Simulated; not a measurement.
```xyz
6
charge 1, multiplicity 1
O    -0.9877   -0.2753   -0.0152
C     0.3002    0.0564   -0.5393
Se    1.5066    0.4782    0.7202
H    -1.6555   -0.5073   -0.6868
H    -1.2835   -0.2998    0.9227
H     0.7154    0.3338    1.9788
```

Work out the structure from the coordinates.

It has 6 atoms: 1 carbon, 3 hydrogen, 1 oxygen and 1 selenium (CH₃OSe⁺). The point group is Cs. All atoms lie on one plane. Coordination: 1 O trigonal planar; 1 C bent; 1 Se bent.

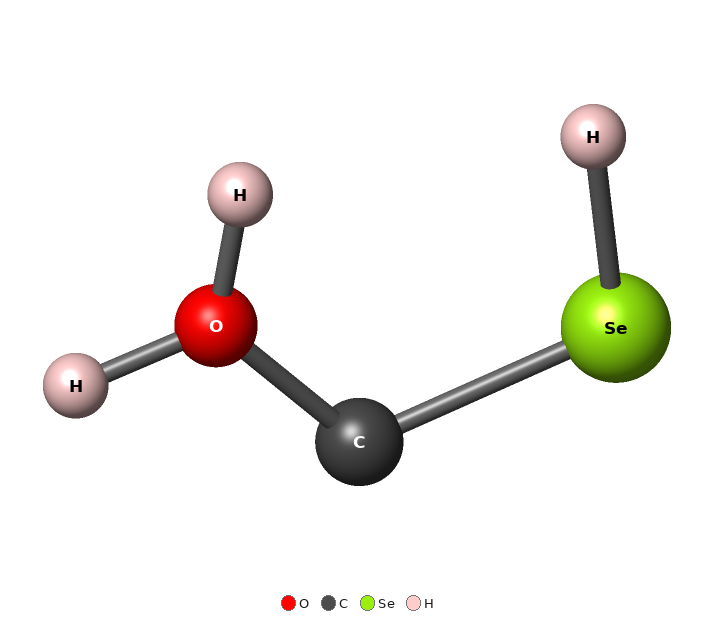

(Drawn from a calculation with the program.)

Timing: the r2SCAN-D4/def2-TZVPP run behind this (6 atoms in its input) took 3.9 s on 2 threads of Arm Neoverse V1. The host was shared with other jobs. The program was a development build.
